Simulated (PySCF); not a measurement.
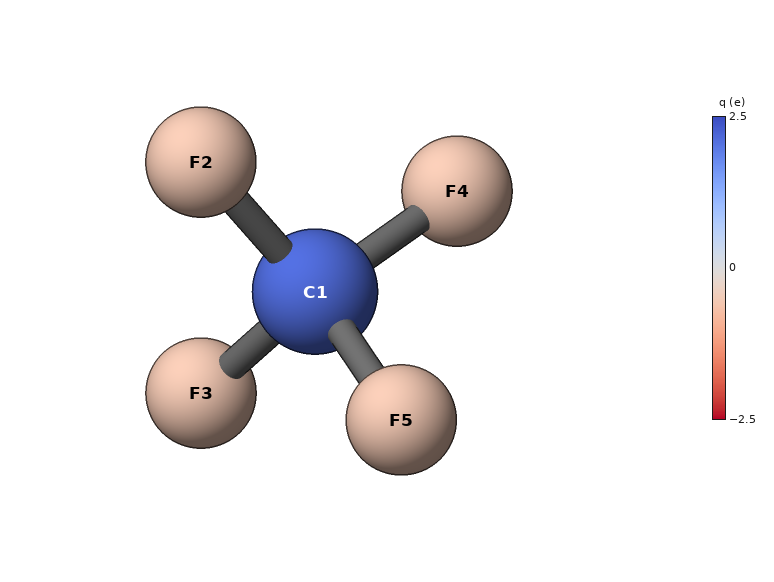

Atoms are coloured by their atomic polar tensor charges. Computed geometry: B3LYP/def2-SVP optimisation. Method: RKS-based B3LYP, C def2-SVP, F def2-SVP; non-relativistic; density fitting (PySCF 2.14.0).

List the atomic polar tensor charges.

```csv
atom,value (e)
C1,2.12
F2,−0.53
F3,−0.53
F4,−0.53
F5,−0.53
```

The PySCF run behind this (5 atoms in its input) took 5.8 s of wall time on 4 threads (processor not recorded).
